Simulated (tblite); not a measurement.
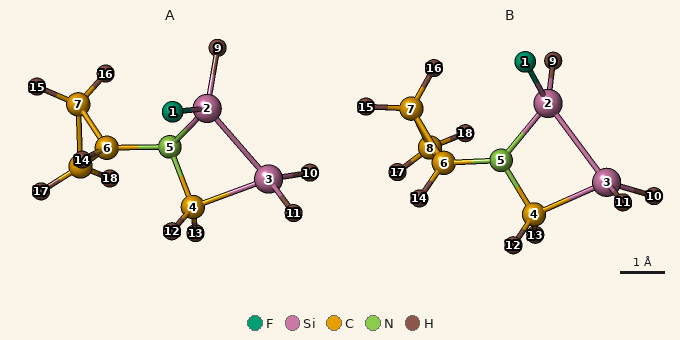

Two geometries of C$_{4}$H$_{10}$FNSi$_{2}$, drawn at one scale. One is the start of a relaxation, the other its converged end. Style: ball-and-stick. Shown at a tilt.

Theory: GFN2-xTB geometry optimisation, gas phase (tblite). 

> Which of the two is the end point?

Structure B is the relaxed one. The energy falls by 0.733 eV in 147 geometry steps. The largest move after the best rigid fit is that of F1, 1.43 Å. Largest moves by element: F 1.43 Å, H 1.29 Å, Si 0.63 Å, C 0.62 Å, N 0.49 Å. Near-neighbour distances that change, for instance: Si2–Si3 2.202 → 2.306 Å, N5–C6 1.466 → 1.416 Å, C4–N5 1.508 → 1.465 Å, Si3–H11 1.505 → 1.466 Å. Among the angles between lasting bonds that change: F1–Si2–H9 113.4° → 99.6°, Si2–N5–C4 101.0° → 108.8°, N5–Si2–H9 110.5° → 117.9°. Among other motions, torsion angles change about Si3–C4 by about 30°, Si2–Si3 by about 25°. Cost: 2.1 s on 1 thread of Arm Neoverse N1, with other jobs on the host.
